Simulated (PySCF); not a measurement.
**C7H9N (benzylamine): density, localisation and related maps**

The calculation's input:

```
{"job": {"kind": "nmr", "xc": "PBE0", "basis": "pcSseg-1", "pop": false}, "charge": 0, "multiplicity": 1}
N      2.642500    -0.253100     0.492200
C      1.761600     0.810100     0.018000
C      0.316200     0.384200    -0.072700
C     -0.173100    -0.211000    -1.229100
C     -1.477700    -0.667900    -1.289100
C     -2.309500    -0.539200    -0.189800
C     -1.829600     0.046200     0.969400
C     -0.524700     0.502300     1.027400
H      2.585400    -1.052100    -0.131700
H      2.342500    -0.564600     1.410900
H      2.126700     1.122200    -0.964200
H      1.865100     1.651400     0.708600
H      0.472500    -0.311400    -2.090900
H     -1.846400    -1.124200    -2.196200
H     -3.329800    -0.890600    -0.237400
H     -2.474100     0.148600     1.830500
H     -0.154700     0.961200     1.934200
```

Run with:

```sh
OMP_NUM_THREADS=1 python probes_run.py task.json out
```

Geometry: GFN2-xTB, NEB image 0 of 0 to 8.

Computed with PBE0/pcSseg-1, SCF density, gas phase, non-relativistic (PySCF).

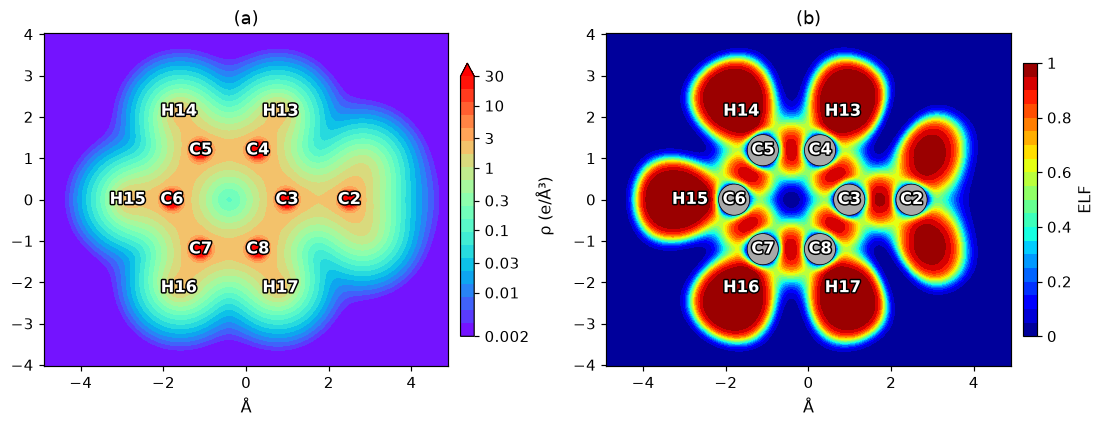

Figure 1. (a) total electron density; (b) electron localisation function on the plane of atoms C6, C7 and H16. Grey discs cover the atomic cores in the ELF map.

**Describe what can be read from this map.**

The section cuts through C and H sites.
C–C (1.38 Å): ρ at the midpoint is about 2.1 e/Å³; the ELF peaks at about 0.95 between the atoms, as expected for localised, covalent bonding.
C–C (1.51 Å): the density is about 1.7 e/Å³ at the midpoint; the ELF peaks at about 0.95 between the atoms: localised, covalent bonding.
C–H (1.08 Å): ρ at the midpoint is about 2 e/Å³; the ELF climbs to about 1 towards the hydrogen, as it does in any bond to H (a covalent bond by its length).

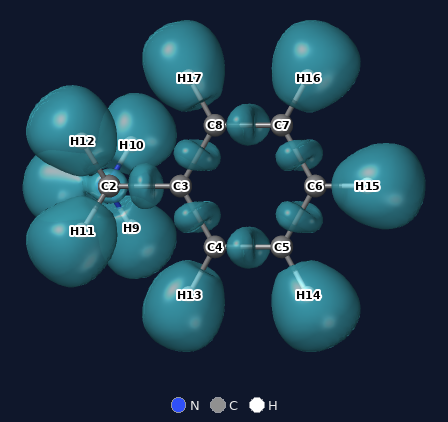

Figure 2. Isosurface of the electron localisation function at 0.8 (cyan), seen at a tilt. Only the valence region is drawn (cores and ρ < 0.01 e/Å³ removed).

**Describe the localisation domains.**

At this value the surface marks out seven regions between bonded C–C atoms (shared pairs), seven regions around hydrogen nuclei and one joined region spread over several atoms (H, N), in which their bonds and any lone pairs are merged. Along the contacts the grid gives the following. C–N (1.46 Å): the ELF peaks at about 0.95 between the atoms; a covalent bond.

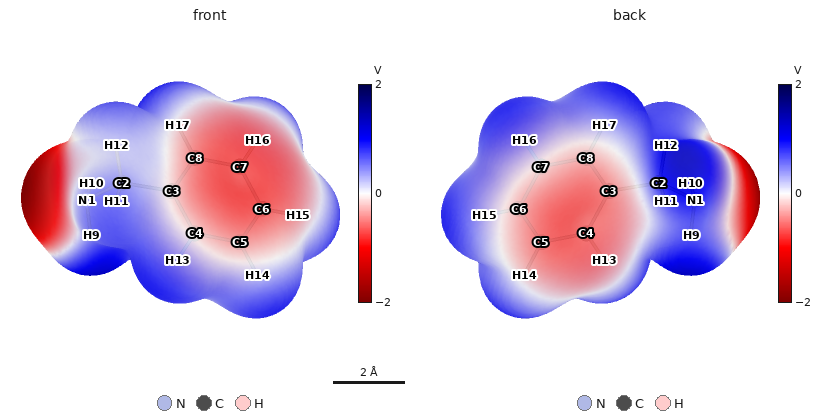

Figure 3. The molecular electrostatic potential painted on the density surface at 0.002 e/bohr³, seen from the front and from behind; the colour scale runs from red (negative) to blue (positive).

**Describe the electrostatic potential map.**

The most negative region (about −1.9 V) lies over N1, the most positive (about +1.3 V) over H9 and H10. N1 is a likely acceptor of a hydrogen bond.

**What dipole moment does the calculation give?**

Its dipole moment is 1.23 D.

Timing: the PBE0/pcSseg-1 NMR shielding run behind this (17 atoms in its input) needed 1.7 min of wall time on one thread (processor not recorded).
